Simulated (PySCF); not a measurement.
C7H11FSSi

```yaml
atoms:
  - { symbol: C, position_ang: [0.0417, 3.3022, 0.1220] }
  - { symbol: C, position_ang: [0.8661, 2.3962, 0.6212] }
  - { symbol: Si, position_ang: [1.0084, 0.6405, -0.0343] }
  - { symbol: S, position_ang: [2.2493, -0.3738, 1.4020] }
  - { symbol: C, position_ang: [2.5514, -1.9468, 0.5395] }
  - { symbol: C, position_ang: [-0.6983, -0.1421, -0.1381] }
  - { symbol: C, position_ang: [-1.8602, 0.1911, -0.7155] }
  - { symbol: C, position_ang: [-2.6162, -1.0136, -0.2400] }
  - { symbol: C, position_ang: [-1.3058, -1.3834, 0.4915] }
  - { symbol: F, position_ang: [-0.7557, -2.5830, 0.1094] }
  - { symbol: H, position_ang: [-0.0246, 4.3057, 0.5131] }
  - { symbol: H, position_ang: [-0.6094, 3.0772, -0.7066] }
  - { symbol: H, position_ang: [1.5024, 2.6703, 1.4527] }
  - { symbol: H, position_ang: [1.6675, 0.5437, -1.3416] }
  - { symbol: H, position_ang: [1.6253, -2.5026, 0.4477] }
  - { symbol: H, position_ang: [2.9747, -1.7469, -0.4397] }
  - { symbol: H, position_ang: [3.2601, -2.5026, 1.1444] }
  - { symbol: H, position_ang: [-2.1753, 1.0298, -1.3081] }
  - { symbol: H, position_ang: [-3.4798, -0.8295, 0.3979] }
  - { symbol: H, position_ang: [-2.8831, -1.7253, -1.0198] }
  - { symbol: H, position_ang: [-1.3475, -1.3904, 1.5840] }
```

Geometry: GFN2-xTB.

Method: PBE0/pcSseg-1, SCF density, gas phase, non-relativistic (PySCF 2.14.0).

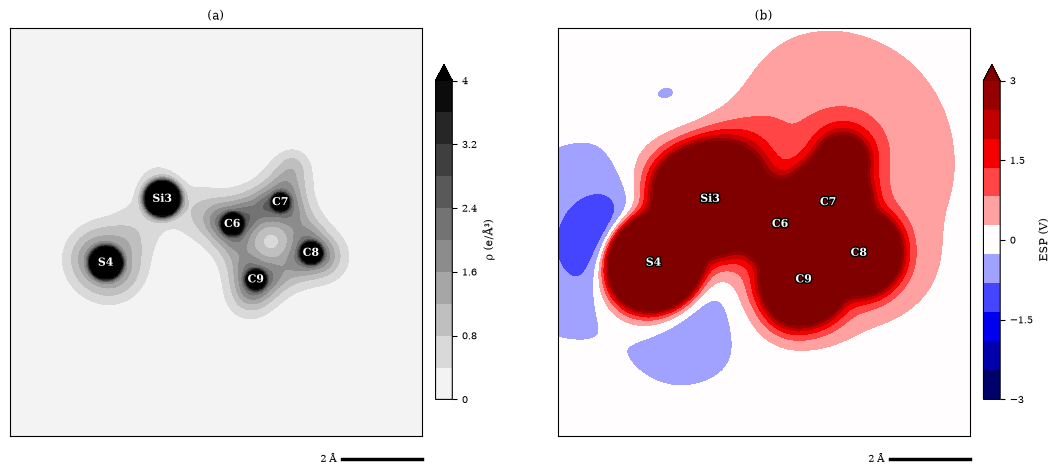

Figure 1. (a) total electron density; (b) molecular electrostatic potential on the plane of atoms S4, Si3 and C6.

### What does the map show?

Atoms in the plane: Si, S and C. C–C (1.34 Å): ρ at the midpoint is about 2.3 e/Å³. C–Si (1.88 Å): ρ is about 0.93 e/Å³ halfway. Si–S (2.15 Å): ρ at the midpoint is about 0.84 e/Å³. C–C (1.50 Å): ρ is about 1.7 e/Å³ halfway. In this plane, outside the dense part of the molecule, the potential is most negative (−1.3 V) near S4.

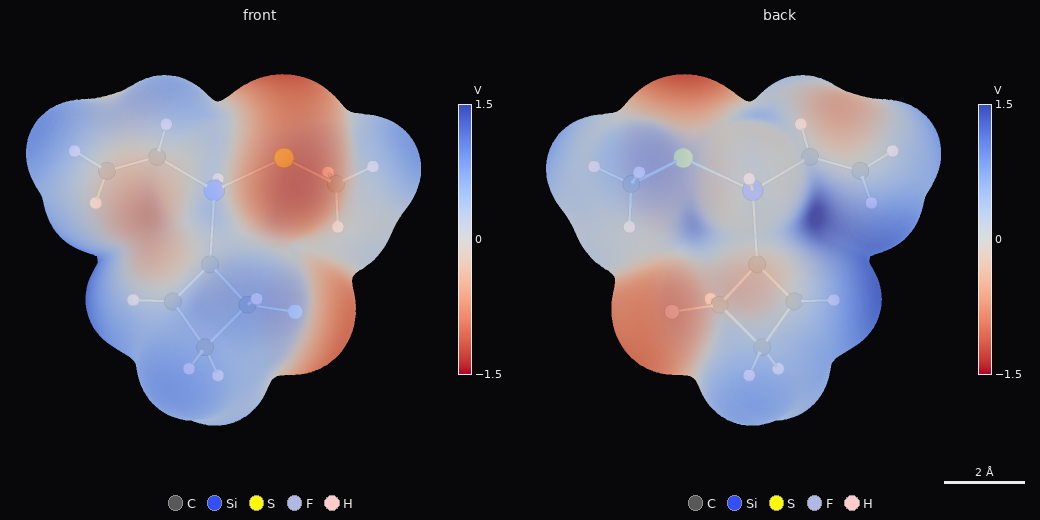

Figure 2. The molecular electrostatic potential painted on the density surface at 0.002 e/bohr³, seen from the front and from behind; the colour scale runs from red (negative) to blue (positive).

### Describe the electrostatic potential map.

The most negative region (about −1.1 V, or −25 kcal/mol for a unit charge) lies over S4, the most positive (about +1.3 V, or +30 kcal/mol for a unit charge) over Si3.

Time and hardware: the PBE0/pcSseg-1 NMR shielding run behind this (21 atoms in its input) took 1.7 min of wall time on one thread of Intel Xeon at 2.7 GHz, with a peak memory of 1.1 GiB. The host was shared with other jobs, which can slow a run.
